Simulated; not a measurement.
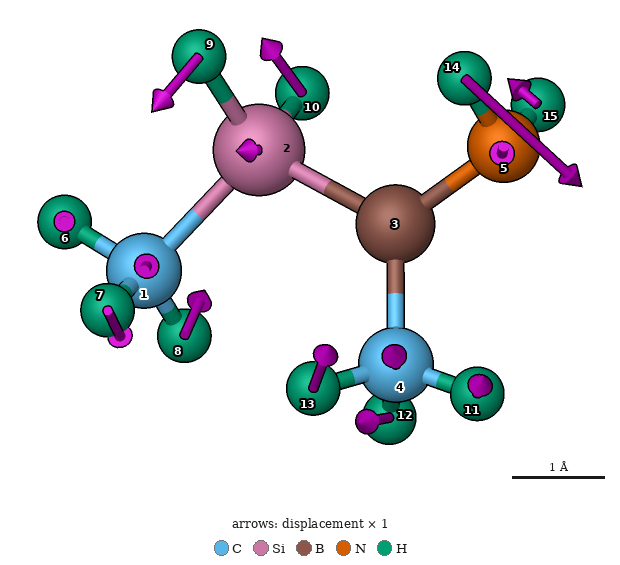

This is a relaxation of C2H10BNSi. The starting structure is drawn; purple arrows show the displacements, at their true length. The two geometries are superimposed by the best rigid fit.

A ball-and-stick model, seen at a tilt.

The run was meant to prepare an end point of a later path (inversion) calculation, from a guessed geometry; whether the relaxed structure still is that end point isn't judged here.

Method: RKS B3LYP/def2-SVP. Set-up: no spin polarisation; force threshold 0.015 eV/Å; at most 40 steps.

### What did the optimiser do to the structure, and how much energy did it gain?

After 27 accepted moves (30 points after the start) the energy has fallen by 181.6 kJ/mol. The largest force component goes from 3.2 to 0.0081 eV/Å. The line search rejected the trial steps at points 11, 16, 19 of the run, counted from 0. H14 moves most after the best rigid fit: 1.95 Å. Largest moves by element: H 1.95 Å, N 0.61 Å, C 0.52 Å, Si 0.35 Å, B 0.09 Å. Among the contacts that change: B3–N5 1.543 → 1.398 Å, Si2–B3 1.932 → 2.041 Å, C1–H6 1.179 → 1.102 Å, C4–H12 1.162 → 1.105 Å. Among the angles between lasting bonds that change: B3–N5–H15 105.2° → 123.9°, B3–N5–H14 105.1° → 122.9°, H11–C4–H13 115.8° → 107.8°. Among other motions, groups turn about Si2–B3 by about 50°. Cost: 89 s on 2 threads of Intel(R) Xeon(R) Platinum 8488C (Sapphire Rapids), on a shared host, peak memory 0.32 GiB.
